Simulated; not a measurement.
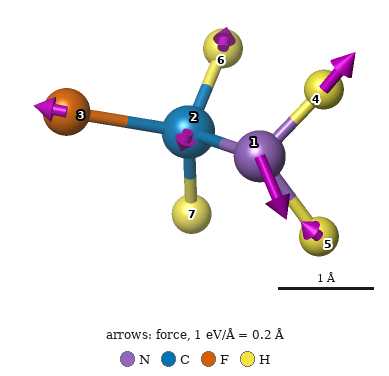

Starting geometry of CH4FN with the computed forces as purple arrows. The picture is a ball-and-stick view, seen from a free direction.

The run was meant to prepare an end point of a later path (inversion) calculation, from a guessed geometry; whether the relaxed structure still is that end point isn't judged here.

Computed with RKS BLYP-D4/def2-SVP.

The input:
```yaml
crystal:
  periodic: [false, false, false]
  atoms:
    - { symbol: "N", position_ang: [-0.4317, -0.1824, -0.7857] }
    - { symbol: C, position_ang: [0.4555, -0.1381, 0.2984] }
    - { symbol: F, position_ang: [-0.0861, 0.6921, 1.2272] }
    - { symbol: H, position_ang: [-0.71374, -1.11347, -0.87104] }
    - { symbol: H, position_ang: [0.15173, -0.08197, -1.67661] }
    - { symbol: H, position_ang: [0.5739, -1.1169, 0.7293] }
    - { symbol: H, position_ang: [1.4622, 0.2488, -0.006] }
basis:
  gaussian: { orbitals: def2-SVP }
hamiltonian:
  xc: blyp
  dispersion: d4
relax:
  f_tol: 0.015
  max_steps: 40
```

Launched with:
```bash
dft run input.yaml --threads 1 --pin off --max-ram 2048MiB --backend cpu --events-out ev --progress --plain --runs-dir out
```

Question: Is this structure relaxed? If not, where do the atoms go?

Answer: It isn't relaxed: the largest force vector, on N1, is 3.65 eV/Å. The final displacements have little in common with the starting forces (cosine between the two patterns 0.22). Over 10 accepted moves (13 points after the start) the energy falls by 54.9 kJ/mol. The largest force component goes from 3.1 to 0.013 eV/Å. The line search rejected the trial steps at points 2, 6, 12 of the run, counted from 0. The atom that moves furthest after the best rigid fit is N1 (0.58 Å). Largest moves by element: N 0.58 Å, H 0.44 Å, F 0.23 Å, C 0.12 Å. Some distances before and after: C2–F3 1.358 → 1.424 Å, N1–H4 0.977 → 1.028 Å, N1–H5 1.070 → 1.028 Å, C2–H6 1.076 → 1.111 Å. Bond angles that change, for instance: H4–N1–H5 100.0° → 108.0°, N1–C2–F3 107.2° → 114.5°, C2–N1–H4 106.3° → 111.9°.

Timing: the BLYP-D4/def2-SVP relaxation behind this (7 atoms in its input) took 17 s (wall time) on one thread of Arm Neoverse V2. The host was shared with other jobs. The program was a development build.
